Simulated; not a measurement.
**TiGe2N4 bilayer (AB) in a perpendicular field**

Aim: how the TiGe2N4 bilayer (AB) screens a field along its normal, and what the field does to its bands. A positive field points along +c.

Calculated with an electronic-structure code; plane-wave DFT, LDA, built-in PAW, in the first sound run; inputs show where later runs differ.

## 1. The starting structure

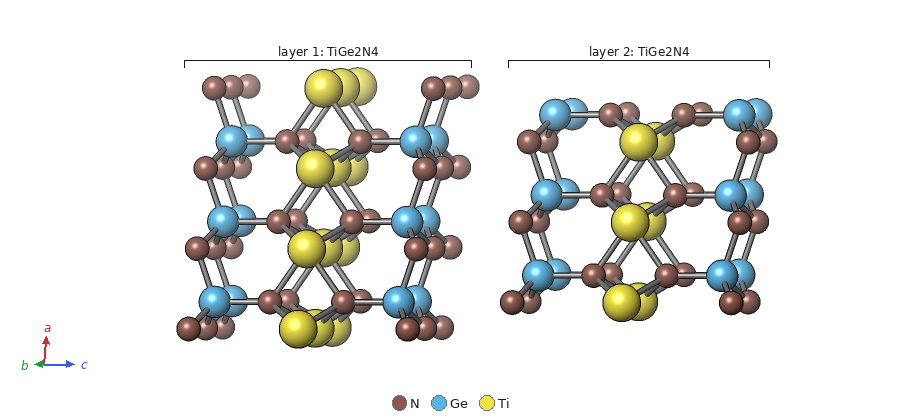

The starting structure, seen from the side, with the c axis across the page (nitrogen brown, germanium blue, titanium yellow). 3×2×1 cells are drawn. Bonds to atoms that aren't drawn are left out. Some periodic images of atoms are drawn too.

The cell holds 14 atoms: 8 N, 4 Ge and 2 Ti. Cell: a = 3.020 Å, b = 3.020 Å, c = 66.605 Å, α = 90.0°, β = 90.0°, γ = 120.0°. Regions: layer 1: TiGe2N4, 7 atoms (4 N, 2 Ge and 1 Ti); layer 2: TiGe2N4, 7 atoms (4 N, 2 Ge and 1 Ti). Vacuum lies along c.

Coordinates:

```xyz
14
Lattice="3.0200 0.0000 0.0000 -1.5100 2.6154 0.0000 0.0000 0.0000 66.6048" Properties=species:S:1:pos:R:3
N     0.0000    0.0000   24.4000
Ge    0.0000    1.7436   24.9878
N     0.0000    1.7436   26.8278
Ti    0.0000    0.0000   28.0512
N     0.0000    1.7436   29.2746
Ge    0.0000    1.7436   31.1146
N     0.0000    0.0000   31.7024
N     0.0000    1.7436   34.9024
Ge    1.5100    0.8718   35.4901
N     1.5100    0.8718   37.3301
Ti    0.0000    1.7436   38.5536
N     1.5100    0.8718   39.7770
Ge    1.5100    0.8718   41.6170
N     0.0000    1.7436   42.2048
```

## 2. Relaxation

The starting cell is a guess, so the in-plane lattice and the atoms are relaxed first, with the slab cut off from its images along the normal.

input.yaml

```yaml
crystal:
  lattice:
    - [3.02, 0.0, 0.0]
    - [-1.51, 2.6153967194, 0.0]
    - [0.0, 0.0, 66.6047531277]
  atoms:
    - { symbol: "N", position: [0.0, 0.0, 0.3663402213] }
    - { symbol: Ge, position: [0.3333333333, 0.6666666667, 0.3751648786] }
    - { symbol: "N", position: [0.3333333333, 0.6666666667, 0.4027905347] }
    - { symbol: Ti, position: [0.0, 0.0, 0.4211589559] }
    - { symbol: "N", position: [0.3333333333, 0.6666666667, 0.439527377] }
    - { symbol: Ge, position: [0.3333333333, 0.6666666667, 0.4671530331] }
    - { symbol: "N", position: [0.0, 0.0, 0.4759776904] }
    - { symbol: "N", position: [0.3333333333, 0.6666666667, 0.5240223096] }
    - { symbol: Ge, position: [0.6666666667, 0.3333333333, 0.5328469669] }
    - { symbol: "N", position: [0.6666666667, 0.3333333333, 0.560472623] }
    - { symbol: Ti, position: [0.3333333333, 0.6666666667, 0.5788410441] }
    - { symbol: "N", position: [0.6666666667, 0.3333333333, 0.5972094653] }
    - { symbol: Ge, position: [0.6666666667, 0.3333333333, 0.6248351214] }
    - { symbol: "N", position: [0.3333333333, 0.6666666667, 0.6336597787] }
  periodic: [true, true, false]
kpoints:
  mp_grid: { grid: [12, 12, 1] }
hamiltonian:
  xc: lda
scf:
  occupations: { method: fermi_dirac, width: 0.05 }
  convergence: { dr2_threshold: 1.0e-09 }
relax:
  f_tol: 0.004
  max_steps: 90
  cell: {}
output:
  write_potential: true
  write_density: true
  volumetric_format: npy
```

Run with:

```console
dft run input.yaml --threads 4 --pin off --max-ram 12288MiB --backend cpu --events-out ev --progress --plain --runs-dir out
```

Numbers of over 12 decimals in the logs are rounded to 6 here.

Log:

```text
Warning: relax.cell: scf.convergence.dr2_threshold = 1e-9 eV is looser than the 1.81088115334e-10 eV advised for a relaxation that steers and ends on the stress (1e-10 eV for each atom of the cell: 14, times the square of relax.cell.stress_2d_tol = 0.05 N/m over 27.8 Å (the atoms' height at the walk's start and 5 Å past either face), 1.798e-2 GPa, over a crystal's default 0.05). What an SCF threshold leaves in a stress goes as its square root, and in the free energy as the threshold itself, and one threshold admits the most on a small cell: [figures from the program's tests cut] Set scf.convergence.dr2_threshold to 1.81088115334e-10 eV or tighter. [rest of the remark cut]
Engine: dft, x86_64-unknown-linux-gnu
Pseudopotentials: kind: paw
Pseudopotential: N, paw, valence charge 5, recommended cutoff 420 eV (normal), N.paw
Pseudopotential: Ge, paw, valence charge 14, recommended cutoff 420 eV (normal), Ge.paw
Pseudopotential: Ti, paw, valence charge 12, recommended cutoff 420 eV (normal), Ti.paw
Functional definition: SPW92
  exchange = slater_x
  correlation = pw_c
Crystal: 14 atoms, lattice volume = 526.078 Å³
Basis set: ecut = 420 eV, 10075 PW (Γ)
Bands: 74, of which v1, the nominal top of the filled ones, is band 60 counted from 1 (59 counted from 0)
Symmetry: 6 space group operations
Space group: P3m1 (ITA 156), of the structure as read, at distance tolerance 8.1e-5 Å
k-points: 19 of 144 (time reversal used)
Non-local potential: N, projectors of the file, l = 0: 2, l = 1: 2, l = 2: 1
Non-local potential: Ge, projectors of the file, l = 0: 2, l = 1: 2, l = 2: 3, l = 3: 1
Non-local potential: Ti, projectors of the file, l = 0: 3, l = 1: 2, l = 2: 3, l = 3: 1
PAW form: soft (Blöchl's): semilocal exchange-correlation on the pseudo side does not see the compensation charge
PAW frozen core: N, regenerated for the run's functional, and the local potential with it (the file was generated under x = pbe(κ = 0.804, μ = 0.219515), c = pbe(β = 0.066725))
PAW frozen core: Ge, regenerated for the run's functional, and the local potential with it (the file was generated under x = pbe(κ = 0.804, μ = 0.219515), c = pbe(β = 0.066725))
PAW frozen core: Ti, regenerated for the run's functional, and the local potential with it (the file was generated under x = pbe(κ = 0.804, μ = 0.219515), c = pbe(β = 0.066725))
PAW one-centre angular grid: N, 110 points (default); XC on 64 Gauss nodes
PAW one-centre angular grid: Ge, 590 points (default); XC on 64 Gauss nodes
PAW one-centre angular grid: Ti, 590 points (default); XC on 64 Gauss nodes
Initial density: superposition of atomic densities (neutral atoms: chi_scale 0, normalization atom), corrected by the library's trained network
Initial wavefunctions: pseudopotential atomic-orbital guess
Functional: x = slater, c = lda
SCF iter   1: F=—  HF=-24761.183892 eV  |F-HF|=—  |Δ(HF+E_count)|=         —  Δρ=6.50e-3  dr2=2.56e-1  ethr=1.77e-3  ⟨swp⟩=9.6  Hψ=7546  notcnv=0  defer=65
preconditioner: auto → Resta (q_TF=auto, 2.133 Å⁻¹)  ε∞=1.9  [insulator: Δε(μ)=1.068 eV  Ē_g=17.149 eV  σ=0.050 eV  W_gap=1.00  n_scr=44 (ndim 8)  ℏωp=16.5 eV  f_vac=0.687  D(μ)=0.00/eV (n_scr^D=0)  ε∞_Penn≈1.9  vacuum switching on, ρ_ref=2.1e-2 e/Å³]
SCF iter   2: F=—  HF=-24761.131970 eV  |F-HF|=—  |Δ(HF+E_count)|=   5.19e-2  Δρ=4.10e-3  dr2=2.04e-1  ethr=2.14e-4  ⟨swp⟩=3.3  Hψ=2941  notcnv=0  defer=102
SCF iter   3: F=—  HF=-24761.124904 eV  |F-HF|=—  |Δ(HF+E_count)|=   7.07e-3  Δρ=2.74e-3  dr2=1.67e-1  ethr=1.70e-4  ⟨swp⟩=3.6  Hψ=2038  notcnv=0  defer=102
SCF iter   4: F=—  HF=-24761.112087 eV  |F-HF|=—  |Δ(HF+E_count)|=   1.28e-2  Δρ=1.50e-3  dr2=1.74e-2  ethr=1.40e-4  ⟨swp⟩=2.8  Hψ=1799  notcnv=0  defer=102
SCF iter   5: F=—  HF=-24761.110812 eV  |F-HF|=—  |Δ(HF+E_count)|=   1.27e-3  Δρ=6.76e-4  dr2=5.40e-3  ethr=1.45e-5  ⟨swp⟩=2.4  Hψ=2277  notcnv=0  defer=100
SCF iter   6: F=—  HF=-24761.110467 eV  |F-HF|=—  |Δ(HF+E_count)|=   3.45e-4  Δρ=1.82e-4  dr2=9.55e-5  ethr=4.50e-6  ⟨swp⟩=2.7  Hψ=1945  notcnv=0  defer=100
SCF iter   7: F=—  HF=-24761.110460 eV  |F-HF|=—  |Δ(HF+E_count)|=   7.42e-6  Δρ=9.00e-5  dr2=3.98e-5  ethr=7.96e-8  ⟨swp⟩=3.3  Hψ=3048  notcnv=0  defer=100
SCF iter   8: F=—  HF=-24761.110473 eV  |F-HF|=—  |Δ(HF+E_count)|=   1.28e-5  Δρ=5.08e-5  dr2=6.50e-5  ethr=3.32e-8  ⟨swp⟩=2.9  Hψ=2584  notcnv=0  defer=100
SCF iter   9: F=—  HF=-24761.110462 eV  |F-HF|=—  |Δ(HF+E_count)|=   1.10e-5  Δρ=2.52e-5  dr2=4.95e-6  ethr=3.32e-8  ⟨swp⟩=2.9  Hψ=1827  notcnv=0  defer=100
SCF iter  10: F=—  HF=-24761.110542 eV  |F-HF|=—  |Δ(HF+E_count)|=   7.98e-5  Δρ=1.13e-5  dr2=5.94e-7  ethr=4.12e-9  ⟨swp⟩=3.0  Hψ=2621  notcnv=0  defer=100
SCF iter  11: F=—  HF=-24761.110542 eV  |F-HF|=—  |Δ(HF+E_count)|=   9.98e-8  Δρ=4.09e-6  dr2=1.24e-7  ethr=4.95e-10  ⟨swp⟩=3.1  Hψ=2369  notcnv=0  defer=100
SCF iter  12: F=—  HF=-24761.110542 eV  |F-HF|=—  |Δ(HF+E_count)|=   4.69e-9  Δρ=2.91e-6  dr2=7.25e-8  ethr=1.03e-10  ⟨swp⟩=3.1  Hψ=2399  notcnv=0  defer=100
SCF iter  13: F=—  HF=-24761.110542 eV  |F-HF|=—  |Δ(HF+E_count)|=   7.44e-9  Δρ=1.16e-6  dr2=1.48e-8  ethr=6.04e-11  ⟨swp⟩=2.4  Hψ=1818  notcnv=0  defer=100
SCF iter  14: F=—  HF=-24761.110542 eV  |F-HF|=—  |Δ(HF+E_count)|=  8.77e-10  Δρ=6.32e-7  dr2=1.56e-9  ethr=1.23e-11  ⟨swp⟩=2.9  Hψ=2143  notcnv=0  defer=100
SCF iter  15: F=-24761.110542 eV  HF=-24761.110542 eV  |F-HF|=5.38e-10  |Δ(HF+E_count)|=  2.40e-10  Δρ=3.57e-7  dr2=8.87e-10  ethr=1.00e-12  ⟨swp⟩=10.9  Hψ=9667  notcnv=0
SCF 1 converged in 15 iterations: F = -24761.110542 eV  dr2 = 8.87e-10
  greatest PAW one-centre occupation: 0.999 electrons in one spin orbital (limit 2), on the Ti atom at site 3 (counted from 0), in its partial waves of l = 0
relax step   1: F+E_penalty+E_count = -24761.11054176 eV  Δ(F+E_penalty+E_count) = +0.000e0 eV  max|allowed force component| = 2.120e0 eV/Å  Δτ_max = 0.0000 Å  P = -9.865 N/m  Ω = 526.078 Å³  fix = [c, alpha, beta]  reactions: c -0.000 N/m  (15 SCF iters, accepted)
Crystal: 14 atoms, lattice volume = 528.042 Å³
Basis set: ecut = 420 eV, 10195 PW (Γ)
Initial density: handed on by an earlier stage of this run
Initial wavefunctions: those handed on with the density
iter 1 solved again at ethr=9.10e-4 eV; its pass at ethr=3.10e-3 eV (dr2=1.09e0 eV) is discarded
SCF iter   1: F=—  HF=-24761.728347 eV  |F-HF|=—  |Δ(HF+E_count)|=         —  Δρ=1.64e-2  dr2=1.09e0  ethr=9.10e-4  ⟨swp⟩=2.9  Hψ=7107  notcnv=0  defer=1
[...]
relax step   8: F+E_penalty+E_count = -24761.53864922 eV  Δ(F+E_penalty+E_count) = +5.947e-3 eV  max|allowed force component| = 4.050e-3 eV/Å  Δτ_max = 0.0000 Å  P = -0.181 N/m  Ω = 520.683 Å³  fix = [c, alpha, beta]  reactions: c -0.000 N/m  stress off target by 1.81e-1 N/m on what of the cell is left free  SCF on the basis re-selected at this cell (its energy is not comparable with the rows above)  (7 SCF iters)
[...]
relax step   9: F+E_penalty+E_count = -24761.53881335 eV  Δ(F+E_penalty+E_count) = -1.641e-4 eV  max|allowed force component| = 1.462e-3 eV/Å  Δτ_max = 0.0007 Å  P = -0.030 N/m  Ω = 520.554 Å³  energy of the carried Pulay correction = +1.513e-4 eV  fix = [c, alpha, beta]  reactions: c -0.000 N/m  (9 SCF iters, accepted)
iter 1 solved again at ethr=3.62e-7 eV; its pass at ethr=3.10e-3 eV (dr2=4.34e-4 eV) is discarded
SCF iter   1: F=—  HF=-24761.538618 eV  |F-HF|=—  |Δ(HF+E_count)|=         —  Δρ=2.99e-6  dr2=4.37e-8  ethr=3.62e-7  ⟨swp⟩=5.8  Hψ=13812  notcnv=0
eigensolver tolerance schedule: the retry pair's looser diagonalisation over-reported the residual by 9932.36 of it (diagonalisation noise at an unbounded share of the residual, at the tolerance the schedule requests for it); recorded, not acted on — ethr = c·dr2/N_el stays at c = 1.0e-1
preconditioner: auto → Resta (q_TF=auto, 2.136 Å⁻¹)  ε∞=1.9  [insulator: Δε(μ)=0.930 eV  Ē_g=17.360 eV  σ=0.050 eV  W_gap=1.00  n_scr=44 (ndim 8)  ℏωp=16.6 eV  f_vac=0.697  D(μ)=0.00/eV (n_scr^D=0)  ε∞_Penn≈1.9  vacuum switching on, ρ_ref=2.2e-2 e/Å³]
SCF iter   2: F=—  HF=-24761.538693 eV  |F-HF|=—  |Δ(HF+E_count)|=   7.47e-5  Δρ=3.36e-6  dr2=6.27e-8  ethr=3.64e-11  ⟨swp⟩=6.5  Hψ=5791  notcnv=0
SCF iter   3: F=—  HF=-24761.538693 eV  |F-HF|=—  |Δ(HF+E_count)|=   1.95e-8  Δρ=1.32e-6  dr2=9.73e-9  ethr=3.64e-11  ⟨swp⟩=2.5  Hψ=2370  notcnv=0
SCF iter   4: F=—  HF=-24761.538693 eV  |F-HF|=—  |Δ(HF+E_count)|=   1.82e-9  Δρ=1.19e-6  dr2=7.48e-9  ethr=8.11e-12  ⟨swp⟩=2.2  Hψ=2075  notcnv=0
SCF iter   5: F=—  HF=-24761.538693 eV  |F-HF|=—  |Δ(HF+E_count)|=   2.06e-9  Δρ=5.88e-7  dr2=2.02e-9  ethr=6.24e-12  ⟨swp⟩=2.3  Hψ=2510  notcnv=0
SCF iter   6: F=-24761.538693 eV  HF=-24761.538693 eV  |F-HF|=1.90e-9  |Δ(HF+E_count)|=  8.73e-10  Δρ=3.71e-7  dr2=6.79e-10  ethr=1.00e-12  ⟨swp⟩=15.4  Hψ=11005  notcnv=0
SCF 10 converged in 6 iterations: F = -24761.538693 eV  dr2 = 6.79e-10
relax step  10: F+E_penalty+E_count = -24761.53869281 eV  Δ(F+E_penalty+E_count) = +1.205e-4 eV  max|allowed force component| = 1.477e-3 eV/Å  Δτ_max = 0.0000 Å  P = -0.032 N/m  Ω = 520.554 Å³  fix = [c, alpha, beta]  reactions: c -0.000 N/m  stress off target by 3.21e-2 N/m on what of the cell is left free  SCF on the basis re-selected at this cell (its energy is not comparable with the rows above)  (6 SCF iters)
basis re-selected at this cell: Δ(F+E_penalty+E_count) = +1.205e-4 eV, ΔP = -0.002 N/m vs the last step (what re-selecting the basis moved, of the pressure what is left beyond the Pulay correction that the steps carried, after the strain that the cell walked since its last selection, with what the two solves' SCF thresholds leave and, on support functions, any second-order correction that the steps lacked; it is no m [...]
WARN: The output density's exchange-correlation potential varies sharply where the density is thin. Do not read a vacuum level from v_tot or v_xc, or from such a field of the output density. On a cell that repeats whose density bears no net charge and no dipole along the vacuum's axis use v_es (v_loc + v_h of the components); under efield.dipole_correction with no amplitude use v_es + v_field, which holds any externa [...]
SCF converged after 6 iterations
Free energy (F): -24761.538693 eV
Harris-Foulkes:  -24761.538693 eV  (|F-HF|=1.90e-9)
Internal energy: -24761.538664 eV  (E = F + TS)
E sigma→0 (E₀):  -24761.538678 eV
Entropy (-TS):   -0.000029 eV (-0.002 meV/atom)
Fermi energy:    -6.447838 eV
--- Per-component energies (eV) ---
  E_band       = -2823.036426
  E_kinetic    = 2046.048923
  E_local      = -1708323.404510  (includes V_loc(G=0)·N_el)
  E_nonlocal   = 2102.000738
  E_hartree    = 852132.408100
  E_xc         = -972.261385
  E_vxc        = -1115.730158  (∫ρ·V_xc dr)
  E_paw        = -10722.780931  (= ΣΔE_a)
  E_vpaw       = -1796.759446  (= ΣTr[D̂ρ^β])
  E_aug_tail   = 0.001792  (compensation charges beyond the density's cutoff)
  E_ewald      = 838967.523051
  E_core_change = 8.925558  (= ΣΔE_core)
  E_smearing   = -0.000029  (= −TS)
  E_closure    = -0.000000  (closes the sum)
  Σ components = -24761.538693   (vs F -24761.538693, Δ=0.00e0)
--- Forces (eV/Å), atoms counted from 1 ---
  atom   1  N      0.00000000    -0.00000000     0.00101415
  atom   2  Ge    -0.00000000     0.00000000    -0.00129046
  atom   3  N      0.00000000    -0.00000000     0.00129159
  atom   4  Ti     0.00000000    -0.00000000    -0.00006901
  atom   5  N      0.00000000    -0.00000000    -0.00130861
  atom   6  Ge     0.00000000     0.00000000     0.00147667
  atom   7  N     -0.00000000    -0.00000000    -0.00129015
  atom   8  N      0.00000000    -0.00000000     0.00120826
  atom   9  Ge    -0.00000000     0.00000000    -0.00136261
  atom  10  N      0.00000000    -0.00000000     0.00128311
  atom  11  Ti     0.00000000    -0.00000000     0.00005425
  atom  12  N      0.00000000    -0.00000000    -0.00128760
  atom  13  Ge     0.00000000     0.00000000     0.00129113
  atom  14  N      0.00000000    -0.00000000    -0.00100979
  max |Σ_I F_I| component: 9.22e-7 eV/Å
--- 2D stress c σ (N/m, compression-positive) ---
       -0.032083      -0.000000      -0.000000
       -0.000000      -0.032083       0.000000
       -0.000000       0.000000      -0.000000
  P = ½ c Tr σ = -0.0321 N/m
--- Band table (eV; the first three rows and the last of 19) ---
  k-point 0: bands = [... 56 lower, -7.6178, -7.6178, -7.5125, -6.9575, -5.2438, -5.0285, -3.5202, -3.4386, ... 10 higher]
  k-point 1: bands = [... 56 lower, -7.7957, -7.7296, -7.2691, -6.8802, -5.0863, -4.9144, -3.5521, -3.4522, ... 10 higher]
  k-point 2: bands = [... 56 lower, -8.0909, -8.0116, -7.2522, -6.9642, -5.2440, -5.0929, -3.5193, -3.4044, ... 10 higher]
  k-point 18: bands = [... 56 lower, -8.0580, -7.9187, -7.4694, -7.3220, -5.5267, -5.3753, -4.4030, -4.2514, ... 10 higher]
  the weakly bound empty levels are not read free of the cell's end (no_gap_told)
--- Relaxed structure (8 steps of the walk, 8 accepted, 2 SCFs on fresh bases) ---
  F+E_penalty+E_count = -24761.53869281 eV   max|allowed force component| = 1.477e-3 eV/Å   (the final SCF, on the basis selected at the relaxed cell)
  cell:  # Å, volume = 520.5542 Å³
    - [3.004105, 0.0, 0]
    - [-1.502052, 2.601631, 0]
    - [0, 0, 66.6047531277]
  atoms:
    - { symbol: N, position: [5.648272107169708e-17, -7.552537548908086e-19, 0.371359] }
    - { symbol: Ge, position: [0.333333, 0.666667, 0.380305] }
    - { symbol: N, position: [0.333333, 0.666667, 0.408152] }
    - { symbol: Ti, position: [5.3677183348431064e-17, -7.5525375489084785e-19, 0.425185] }
    - { symbol: N, position: [0.333333, 0.666667, 0.442216] }
    - { symbol: Ge, position: [0.333333, 0.666667, 0.470058] }
    - { symbol: N, position: [5.0744731145704655e-17, -7.552537548908388e-19, 0.478967] }
    - { symbol: N, position: [0.333333, 0.666667, 0.521003] }
    - { symbol: Ge, position: [0.666667, 0.333333, 0.529944] }
    - { symbol: N, position: [0.666667, 0.333333, 0.557788] }
    - { symbol: Ti, position: [0.333333, 0.666667, 0.574823] }
    - { symbol: N, position: [0.666667, 0.333333, 0.591853] }
    - { symbol: Ge, position: [0.666667, 0.333333, 0.619701] }
    - { symbol: N, position: [0.333333, 0.666667, 0.628647] }
```

Elapsed: 3.3 min, on 4 threads of Intel Xeon Platinum 8488C (Sapphire Rapids), shared host; peak memory 1.5 GiB.

The steps of the relaxation:

| step | energy less that of the first step (eV) | largest force component (eV/Å) | volume (Å³) |
| --- | --- | --- | --- |
| 1 | 0.0000 | 2.1200 | 526.08 |
| 2 | -0.3266 | 0.4304 | 528.04 |
| 3 | -0.4240 | 0.1920 | 520.62 |
| 4 | -0.4328 | 0.0886 | 520.05 |
| 5 | -0.4338 | 0.0292 | 520.65 |
| 6 | -0.4340 | 0.0094 | 520.75 |
| 7 | -0.4341 | 0.0036 | 520.68 |
| 8* | -0.4281 | 0.0040 | 520.68 |
| 9 | -0.4283 | 0.0015 | 520.55 |
| 10* | -0.4282 | 0.0015 | 520.55 |

Relaxation steps marked * repeat the geometry before them on a plane-wave basis chosen anew for their cell, so energy and pressure can jump there.

The run keeps the 6 symmetry operations that it works with, so distortions that break them were not tested.

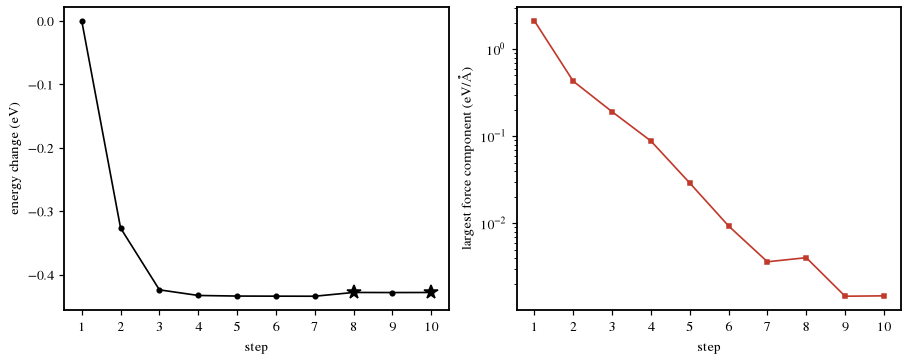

Energy and largest force along the relaxation. Stars mark steps on a basis chosen anew.

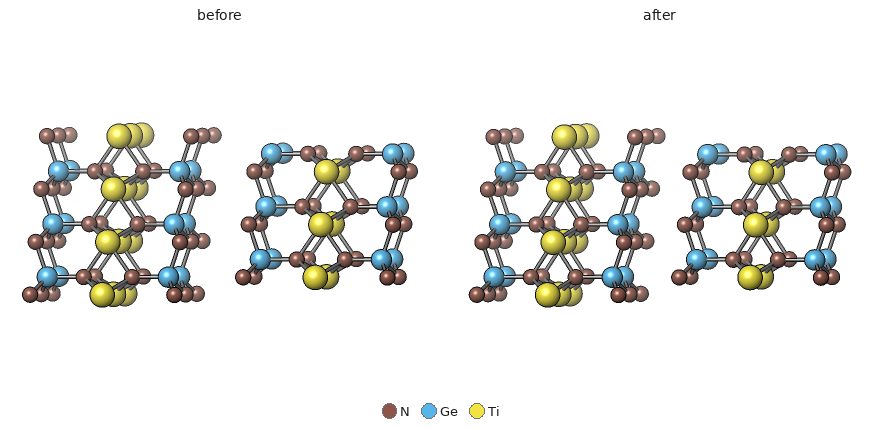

Before and after, at one scale. Bonds to atoms that aren't drawn are left out.

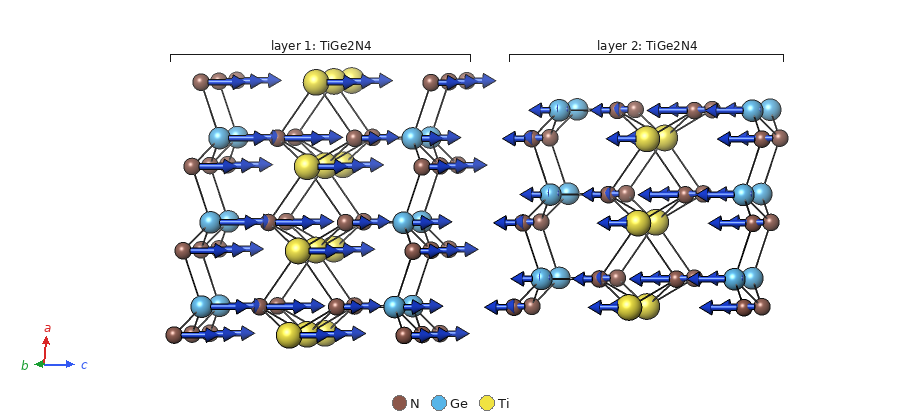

Displacements in the relaxation, exaggerated, measured against the changing cell; the longest in the cell stands for 0.36 Å. Bonds to atoms that aren't drawn are left out. 3×2×1 cells are drawn. Some periodic images of atoms are drawn too.

| cell as run | before | after | change |
| --- | --- | --- | --- |
| a (Å) | 3.020 | 3.004 | -0.5 % |
| b (Å) | 3.020 | 3.004 | -0.5 % |

The atoms that moved most (Å, along periodic axes as changes of fractional coordinates times the final cell, across vacuum about the mean position):

| atom | dx | dy | dz | length |
| --- | --- | --- | --- | --- |
| N3 | 0.000 | 0.000 | 0.357 | 0.357 |
| N12 | 0.000 | 0.000 | -0.357 | 0.357 |
| Ge2 | 0.000 | 0.000 | 0.342 | 0.342 |
| Ge13 | 0.000 | 0.000 | -0.342 | 0.342 |
| N1 | 0.000 | 0.000 | 0.334 | 0.334 |
| N14 | 0.000 | 0.000 | -0.334 | 0.334 |
| Ti4 | 0.000 | 0.000 | 0.268 | 0.268 |
| Ti11 | 0.000 | 0.000 | -0.268 | 0.268 |

Final coordinates:

```xyz
14
Lattice="3.0041 0.0000 0.0000 -1.5021 2.6016 0.0000 0.0000 0.0000 66.6048" Properties=species:S:1:pos:R:3
N     0.0000    0.0000   24.7342
Ge    0.0000    1.7344   25.3301
N     0.0000    1.7344   27.1849
Ti    0.0000    0.0000   28.3193
N     0.0000    1.7344   29.4537
Ge    0.0000    1.7344   31.3081
N     0.0000    0.0000   31.9014
N     0.0000    1.7344   34.7013
Ge    1.5021    0.8672   35.2968
N     1.5021    0.8672   37.1513
Ti    0.0000    1.7344   38.2860
N     1.5021    0.8672   39.4203
Ge    1.5021    0.8672   41.2750
N     0.0000    1.7344   41.8709
```

The lattice constant a goes from 3.020 to 3.004 Å.

(Part 1 of 4 ends here.)

[Logs are printed without paths, hosts, clocks, repeated set-up lines and the standing remarks that a program may print on its own settings, such as how far it seeks lower states.]

[Hosts, paths, dates, database ids (printed as entryN), source tags and the programs' standing remarks are cut or masked in the printed files.]

[Maps of the electrostatic potential energy from the program leave out the sawtooth potential of an applied field or a dipole correction, so their vacuum need not be flat; planar profiles and work functions include it.]
